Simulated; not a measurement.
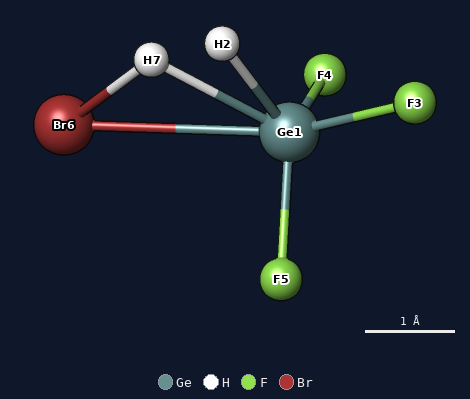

Fig. 1: The structure as given in the input (ball-and-stick view, seen at a tilt; atoms are numbered from 1 in the order of the input). Sticks mark near contacts.

**Frequency calculation, with input and output: GeH2BrF3**

The run: frequency calculation of GeH2BrF3. Method and program: RHF/def2-SVP.

It belongs to a series of runs on one base structure; here: vibrations at the highest image of the band. Figures and captions count atoms from 1; the log counts them from 0 in places.

The input
```yaml
crystal:
  periodic: [false, false, false]
  atoms:
    - { symbol: Ge, position_ang: [-0.25387, -9.8e-05, 0.010055] }
    - { symbol: H, position_ang: [0.045174, 3.3e-05, 1.688319] }
    - { symbol: F, position_ang: [1.443592, 1.7e-05, -0.140244] }
    - { symbol: F, position_ang: [-0.625553, 1.45949, -0.74047] }
    - { symbol: F, position_ang: [-0.625331, -1.459613, -0.740725] }
    - { symbol: Br, position_ang: [-2.600957, 0.000172, 1.206042] }
    - { symbol: H, position_ang: [-0.904457, -2.0e-06, 1.782424] }
basis:
  gaussian: { orbitals: def2-SVP }
hamiltonian:
  xc: hf
phonons: {}
```

Run on 2 threads of Intel Xeon (Granite Rapids), 32 GiB of memory available, shared host.

Run as:
```bash
dft run input.yaml --threads 2 --pin off --max-ram 3072MiB --backend cpu --events-out ev --progress --plain --runs-dir out
```

Log
```
Engine: dft, x86_64-unknown-linux-gnu
Functional definition: HF
  exchange = exact_x
  correlation = 0
1193 factors; integrals over basis functions are off by at most 2.8e-4 eV
mean field evaluation 1: about -134595.8888 eV, gradient 4.4e1 eV
mean field evaluation 2: about -134595.9330 eV, gradient 4.4e1 eV
mean field evaluation 4: about -134599.6935 eV, gradient 2.4e0 eV
mean field evaluation 8: about -134599.7188 eV, gradient 4.0e-4 eV
mean field -134599.71883028 eV, -4946.4484320465 hartree, gradient 1.9e-5 eV, S^2 0.000000; 0 other end points of the search recorded, 0 dependent functions left out
the calculation of the forces begins
reference -134599.71883028 eV, -4946.4484320465 hartree; 48, 48 occupied and 68, 68 virtual orbitals, 1193 factors
these checks for a lower state are left out or cut short: stability, starts, cluster_reference, orbital_swaps, neighbouring_geometries, increment
1193 factors; integrals over basis functions are off by at most 2.8e-4 eV
mean field evaluation 16: about -134599.7187 eV, gradient 3.8e-3 eV
mean field -134599.71872477 eV, -4946.4484281690 hartree, gradient 2.4e-6 eV, S^2 0.000000; 0 other end points of the search recorded, 0 dependent functions left out
[... from here on the field's lines of each further geometry are left out, up to the last ...]
the calculation of the forces begins
reference -134599.71880926 eV, -4946.4484312740 hartree; 48, 48 occupied and 68, 68 virtual orbitals, 1193 factors
these checks for a lower state are left out or cut short: stability, starts, cluster_reference, orbital_swaps, neighbouring_geometries, increment
1193 factors; integrals over basis functions are off by at most 2.8e-4 eV
mean field -134599.71881155 eV, -4946.4484313583 hartree, gradient 1.8e-6 eV, S^2 0.000000; 0 other end points of the search recorded, 0 dependent functions left out
the calculation of the forces begins
reference -134599.71881155 eV, -4946.4484313583 hartree; 48, 48 occupied and 68, 68 virtual orbitals, 1193 factors
WARN: phonons: modes at or below zero, which the zero-point energy, F, S and C_V leave out: 1, the lowest at -1503.55 cm⁻¹. A minimum has none, and a first-order saddle one
Total energy: -134599.71883028 eV, -4946.4484320465 hartree
Atom 0 at    -0.253870    -0.000098     0.010055 Å, force     0.003210     0.000793    -0.002176 eV/Å
Atom 1 at     0.045174     0.000033     1.688319 Å, force    -0.001020    -0.000424     0.000911 eV/Å
Atom 2 at     1.443592     0.000017    -0.140244 Å, force     0.000387    -0.000128    -0.000453 eV/Å
Atom 3 at    -0.625553     1.459490    -0.740470 Å, force    -0.000743    -0.002394     0.000639 eV/Å
Atom 4 at    -0.625331    -1.459613    -0.740725 Å, force    -0.001472     0.002597     0.001480 eV/Å
Atom 5 at    -2.600957     0.000172     1.206042 Å, force     0.000683    -0.000702     0.000068 eV/Å
Atom 6 at    -0.904457    -0.000002     1.782424 Å, force    -0.001045     0.000257    -0.000470 eV/Å
Dipole moment:     0.137771    -0.000143     0.484895 e Å
Vibrations: -1503.55 109.68 135.10 199.40 231.38 304.43 308.11 340.28 775.46 791.06 860.06 1015.11 1157.81 1606.10 2053.05 cm⁻¹, zero-point energy 0.612916 eV
```

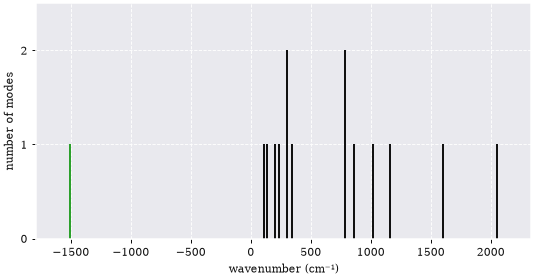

Fig. 2: Harmonic vibrational wavenumbers from the force constants; neighbouring modes closer than 16 cm⁻¹ are counted in one stick, and imaginary ones are drawn at negative wavenumbers. 15 modes from 1504i to 2053 cm⁻¹, 1 imaginary beyond 8i (1504i cm⁻¹): a first-order saddle point, if the geometry is stationary.

Results in brief

```json
{"quantity": "outcome", "value": "converged"}
{"quantity": "total energy", "value": "−134599.7188 eV"}
{"quantity": "mean-field energy", "value": "−134599.7188 eV"}
{"quantity": "largest force (length of the vector)", "value": "0.004 eV/Å"}
{"quantity": "wall time", "value": "45 s (CPU time 84 s)"}
{"quantity": "peak memory", "value": "0.32 GiB"}
```
